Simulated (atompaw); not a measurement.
Pseudopotential generation for Ac

System: actinium (Ac, Z = 89), core [Xe] 4f14 5d10, reference valence 6s2 6p6 6d1 7s2 7p0, valence charge 11.
Method: PAW (atompaw) potential, PBE, scalar-relativistic, made with atompaw 4.2.0.5.

## The input
```
Ac 89
GGA-PBE scalarrelativistic loggrid 2001 logderivrange -5 5 251
7 7 6 4 0 0
7 1 0
6 2 1
0 0 0
c
c
c
c
c
v
v
c
c
c
c
v
v
c
c
c
v
c
3
3.00 2.40 2.30 1.55
n
n
y
0.65
n
y
0.05
y
0.8
n
custom polynom gramschmidtortho sinc
4 0 troulliermartins
2.95
2.55
2.85
3.00
3.00
3.00
3.00
3.00
```

The lines that ask for output files, and the closing END, are left off the end of the input.

Hardware: 1 CPU thread, shared host.

Launched with:
```bash
atompaw < Ac.input > Ac.log
```

## The program's output
```
 Completed calculations for Ac (AE)

 Exchange-correlation type: GGA, Perdew-Burke-Ernzerhof

 Radial integration grid is logarithmic
 r0 =   7.7773785E-05 h =   6.9218669E-03   n =      2001 rmax =   8.0000000E+01

 Scalar relativistic calculation

 AEatom converged in  40 iterations
   nz     =  89.00
   delta  =       1.132838270685E-14

 All Electron Orbital energies:
  n  l      occupancy      energy
  1  0      2.0000000E+00 -7.8735200E+03
  2  0      2.0000000E+00 -1.4534935E+03
  3  0      2.0000000E+00 -3.6245402E+02
  4  0      2.0000000E+00 -9.0062578E+01
  5  0      2.0000000E+00 -1.9314313E+01
  6  0      2.0000000E+00 -2.9831742E+00
  7  0      2.0000000E+00 -2.8995750E-01
  2  1      6.0000000E+00 -1.2199259E+03
  3  1      6.0000000E+00 -2.9707685E+02
  4  1      6.0000000E+00 -6.8690364E+01
  5  1      6.0000000E+00 -1.2872067E+01
  6  1      6.0000000E+00 -1.4788975E+00
  7  1      0.0000000E+00 -8.7043234E-02
  3  2      1.0000000E+01 -2.3762202E+02
  4  2      1.0000000E+01 -4.6248683E+01
  5  2      1.0000000E+01 -5.8893717E+00
  6  2      1.0000000E+00 -1.6554072E-01
  4  3      1.4000000E+01 -2.2105491E+01

 Total energy
   Total                    :   -51407.75557355654018

 ---
 Completed calculations for Ac (SC)

 Exchange-correlation type: GGA, Perdew-Burke-Ernzerhof

 Radial integration grid is logarithmic
 r0 =   7.7773785E-05 h =   6.9218669E-03   n =      2001 rmax =   8.0000000E+01

 Scalar relativistic calculation

 SCatom converged in   4 iterations
   nz     =  89.00
   delta  =       2.350430996405E-14

 Valence Electron Orbital energies:
  n  l      occupancy      energy
   6  0      2.0000000E+00 -2.9831742E+00
   7  0      2.0000000E+00 -2.8995751E-01
   6  1      6.0000000E+00 -1.4788975E+00
   7  1      0.0000000E+00 -8.7043234E-02
   6  2      1.0000000E+00 -1.6554072E-01

 Total energy
   Total                    :   -51407.75557357989601
   Valence                  :     -937.43752283256606

 PAW parameters:
       lmax =            3
         rc =    3.0072825035512536
        irc =         1527
   rc_shape =    2.4097685269025737
    rc_vloc =    2.3117345405427305
    rc_core =    1.5580506254468744
   Vloc: Norm-conserving Troullier-Martins with l= 4;e=   0.0000E+00
   Projector type: polynomial pseudization + Gram-Schmidt ortho.
   Sinc^2 compensation charge shape zeroed at   2.4098E+00

 Number of basis functions     8
 No.   n  nodes  l      Energy         Cp coeff         Occ
  1    6    5    0   -0.2983174E+01  0.1000000E+01  0.2000000E+01
  2    7    6    0   -0.2899575E+00  0.4868432E-03  0.2000000E+01
  3    6    4    1   -0.1478898E+01  0.1000000E+01  0.6000000E+01
  4    7    5    1   -0.8704323E-01  0.5960236E-01  0.0000000E+00
  5    6    3    2   -0.1655407E+00  0.1000000E+01  0.1000000E+01
  6  999    4    2    0.6500000E+00  0.1329049E-01  0.0000000E+00
  7  999    1    3    0.5000000E-01  0.1000000E+01  0.0000000E+00
  8  999    2    3    0.8000000E+00 -0.3937956E+02  0.0000000E+00

 Eigenvalues of overlap operator (in the basis of projectors):
    1        6.16725469E-02
    2        3.67709575E-01
    3        4.65654491E-01
    4        9.14269466E-01
    5        1.88365570E+01
    6        3.08481165E+01
    7        6.57031447E+04
    8        8.45000651E+05

 Orbital leakage outside PAW augmentation regions
   orb  is_core?  %out_of_sphere
   1 0    T           0.00
   2 0    T           0.00
   3 0    T           0.00
   4 0    T           0.00
   5 0    T           0.00
   6 0    F           1.22
   7 0    F          83.94
   2 1    T           0.00
   3 1    T           0.00
   4 1    T          -0.00
   5 1    T           0.00
   6 1    F           7.40
   7 1    F          96.02
   3 2    T           0.00
   4 2    T           0.00
   5 2    T           0.01
   6 2    F          57.73
   4 3    T           0.00

 Summary of PAW energies
   Total valence energy     :   -937.43778483735309
   Smooth energy            :    -12.82817409125622
   One center               :   -924.60961074609691
   Smooth kinetic           :     14.05409945111545
   Vloc energy              :    -16.20548215633550
   Smooth exch-corr         :    -21.31472135446005
   One-center xc            :   -868.26512357976185
```

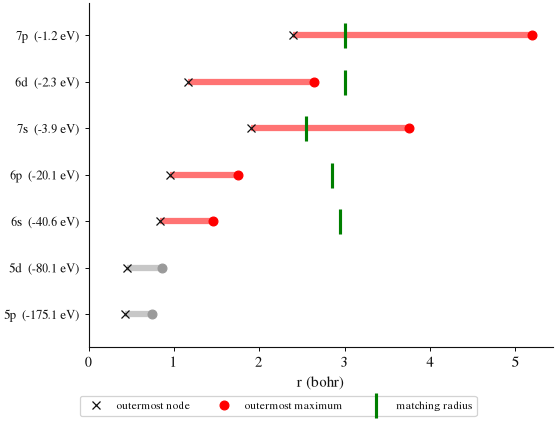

*Outer shells of the all-electron reference atom: each bar runs from the outermost node (or the nucleus) to the outermost maximum of u(r); the tick is the radius chosen for the pseudo-wave. Shells without a tick have no pseudo-wave of their own. Levels, nodes and maxima are from ld1.x, scalar-relativistic.*

- Radii against the shells: 6s: 2.95 bohr, outside the maximum; 6p: 2.85 bohr, outside the maximum; 7s: 2.55 bohr, between node and maximum; 6d: 3.00 bohr, outside the maximum; 7p: 3.00 bohr, between node and maximum.

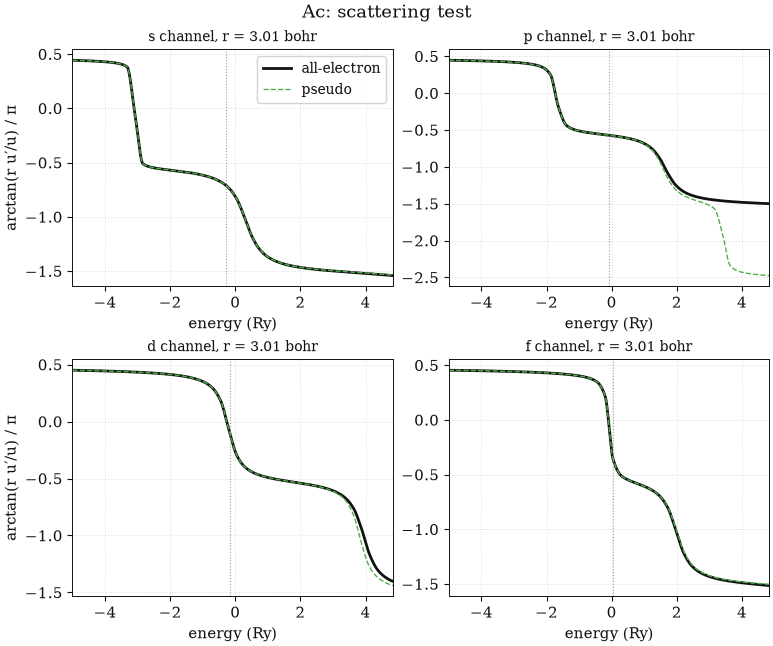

*Unwrapped phase arctan(r u′/u) in units of π against energy, all-electron (solid) and pseudo (dashed); the pseudo phase is matched to the all-electron one at the reference energy. Here u = r R(r). The dotted line marks the reference energy of the channel.*

- Range over which the phases agree within 0.05 rad: s: over the whole range drawn; p: up to about 1.2 Ry; d: up to about 3.3 Ry; f: up to about 2.0 Ry.
- First channel to depart above its reference energy: the p channel: its phase error passes 0.05 rad 1.3 Ry above its reference energy, against 2.0 Ry for f.
- Poles, where the radial function vanishes at the test radius: s: all-electron at -2.9 and 3.0 Ry, pseudo at -2.9 and 3.1 Ry; p: all-electron at -1.1 and 4.8 Ry, pseudo at -1.1 and 2.9 Ry; d: all-electron at 1.1 Ry, pseudo at 1.1 Ry; f: all-electron at 0.3 and 4.3 Ry, pseudo at 0.3 and 4.7 Ry. The potential isn't sound: its ghost test gives ghost state below the valence levels: s at -115.5 eV.

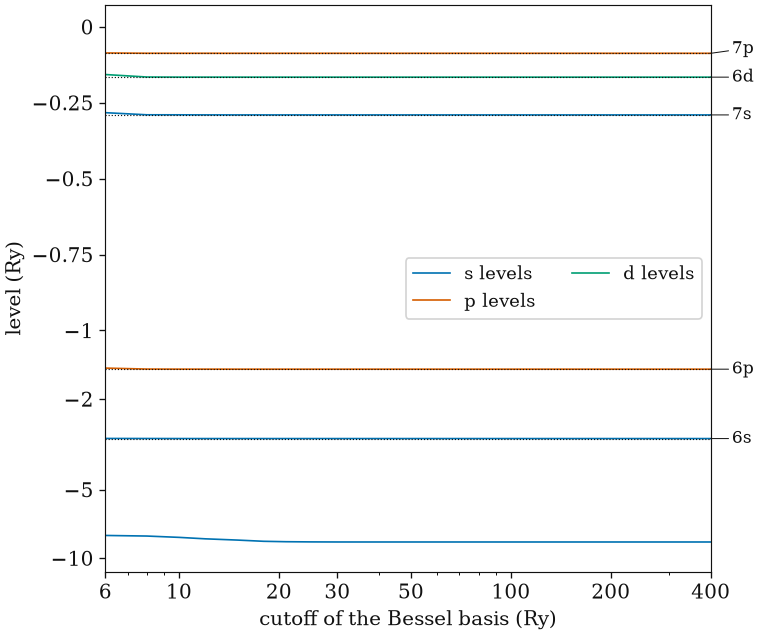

*The pseudo-atom Hamiltonian at the reference potential is diagonalised in spherical Bessel functions (20 bohr box) up to the cutoff. Curves: the lowest levels of each channel that holds a bound state. Dotted lines: the all-electron valence levels.*

- Ghost states: ghost state below the valence levels: s at -115.5 eV. A ghost is a state of the pseudo-atom that lies below a valence level of its channel, or is bound in a channel without one, and matches no all-electron valence level; bound levels above the valence ones can be real empty states. In Ry: s -8.49.
- All-electron valence levels: 6s: -2.98 Ry; 7s: -0.29 Ry; 6p: -1.48 Ry; 7p: -0.09 Ry; 6d: -0.17 Ry.
- Onset of the ghost: the lowest s curve lies clearly below the lowest valence level of its channel already at the lowest cutoff, 6 Ry, and ends at -8.49 Ry.

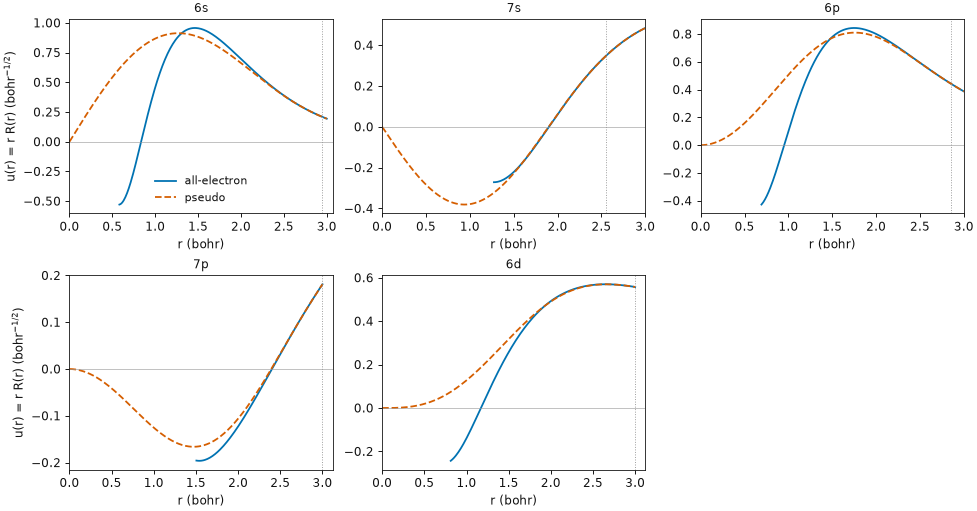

*Partial waves u(r) = r R(r), all-electron (solid) and pseudo (dashed). Dotted lines mark the matching radii. The innermost oscillations of some all-electron curves aren't drawn.*

Pseudo-waves: 6s has no node; 7s has a node at about 1.9 bohr; 6p has no node; 7p has a node at about 2.4 bohr; 6d has no node. A node in 7s and 7p is allowed, since a lower shell of the same l is also in the valence.

## Results in brief

- outcome: generated, with a ghost state
- cutoffs needed: 10 Ry and 15 Ry (the cutoffs, on a coarse ladder, from which the occupation-weighted sum of valence levels, in a spherical-Bessel basis at the reference potential, stays within 10 and 1 mRy of its value at 400 Ry); ghost states and empty shells don't enter this sum
- ghost test: ghost state below the valence levels: s at -115.5 eV (spherical-Bessel basis up to 400 Ry, 20 bohr box)
- lowest eigenvalue of the overlap operator S in a Bessel basis (separate test): 0.27 (s channel)
- overlap eigenvalues printed by atompaw (projector basis): 0.0617, 0.368, 0.466, 0.914, 18.8, 30.8, 6.57e+04, 8.45e+05
- share of each valence orbital outside the PAW sphere: 6s 1 %, 7s 84 %, 6p 7 %, 7p 96 %, 6d 58 %
- range over which the phases arctan(r u′/u) at the test radius agree within 0.05 rad (a looser test near the poles than one of phase shifts): s: over the whole range computed; p: up to about 1.2 Ry; d: up to about 3.3 Ry; f: up to about 2.0 Ry
- valence energy, all-electron and PAW: −937.4375 and −937.4378 Ry
- wall time: 14 s

## Remarks

The potential has a bound ghost state, so it can't be used as it stands. The largest overlap eigenvalue is huge, which shows projectors of very large norm; these can arise where the partial waves of a channel are much alike inside the sphere. The scattering phases part by more than π/2 and stay apart in p from about 3.4 Ry: a level there is either far displaced or one that only the pseudo-atom has.
